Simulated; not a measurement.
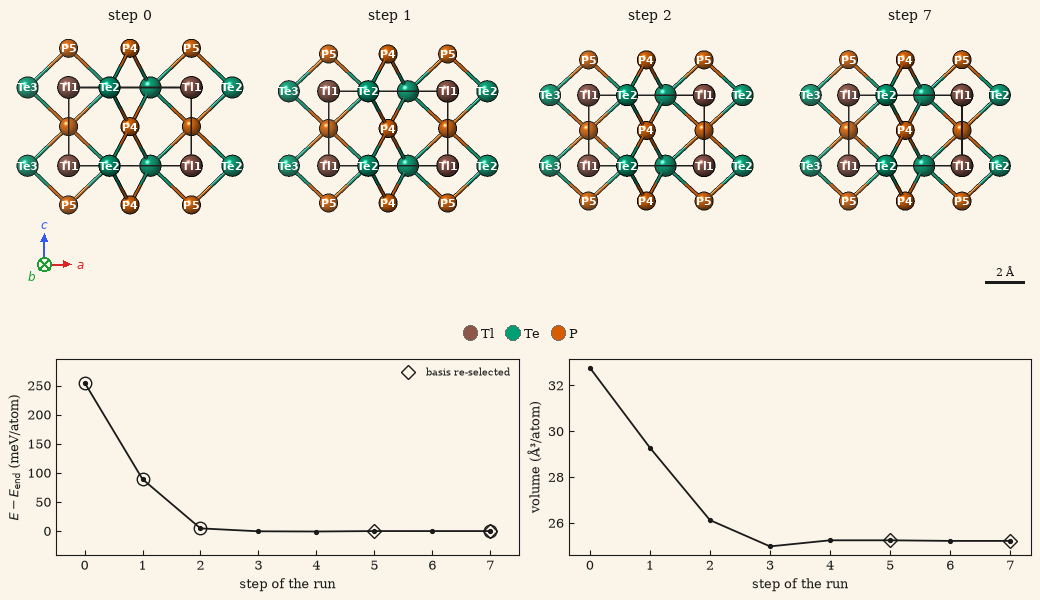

Frames of a relaxation of crystalline TlTe$_{2}$P$_{3}$ (built on the YB2Ru3-191 type type), marked on the history of the run. The picture is a ball-and-stick view of the cell of the calculation, seen along the b axis.

All numbers below come from DFT, PBEsol, plane waves, PAW.

Input file:
```yaml
crystal:
  lattice:
    - [7.43803331, 0.0, 0.0]
    - [-3.71901666, 6.4415258, 0.0]
    - [0.0, 0.0, 4.10463207]
  atoms:
    - { symbol: Tl, position: [0.0, 0.0, 0.0] }
    - { symbol: Te, position: [0.33333333, 0.66666667, 0.0] }
    - { symbol: Te, position: [0.66666667, 0.33333333, 0.0] }
    - { symbol: P, position: [0.5, 0.0, 0.5] }
    - { symbol: P, position: [0.0, 0.5, 0.5] }
    - { symbol: P, position: [0.5, 0.5, 0.5] }
kpoints:
  mp_grid: { grid: [6, 6, 6] }
hamiltonian:
  xc: pbesol
scf:
  occupations: { method: fermi_dirac, width: 0.03 }
relax:
  f_tol: 0.01
  cell: {}
  max_steps: 120
```

Launched with:
```bash
dft run input.yaml --threads 2 --pin off --max-ram 2211MiB --backend cpu --events-out ev --progress --plain --runs-dir out
```

> What happens along the run?

After 5 accepted moves (7 points after the start) the energy has fallen by 255 meV per atom. All forces vanish by symmetry, so only the cell relaxes. Pressure: −8.15 GPa at the start and 0.00 GPa at the end. At 2 points the geometry stayed and the basis and grid were re-selected for the new cell (energy shift of 0.8 meV per atom at most each time). The atoms keep their places relative to the cell (all moves are under 0.005 Å). The drawn cell changes as follows: a = b 7.438 → 6.866 Å (−7.7 %), c 4.105 → 3.706 Å (−9.7 %); the volume changes by −23.1 %. Near-neighbour distances that change, for instance: Te2–P4 2.970 → 2.713 Å. The space group stays P6/mmm (No. 191). From step 0 to 1: volume −10.6 %, energy −166 meV per atom. From step 1 to 2: volume −10.8 %, energy −84.5 meV per atom. From step 2 to 7: volume −3.5 %, energy −4.6 meV per atom.

The PBEsol relaxation behind this (6 atoms in its input) took 44 s (wall time) on 2 threads of Arm Neoverse V1, with a peak memory of 0.52 GiB. The host was shared, and the program was a development build.
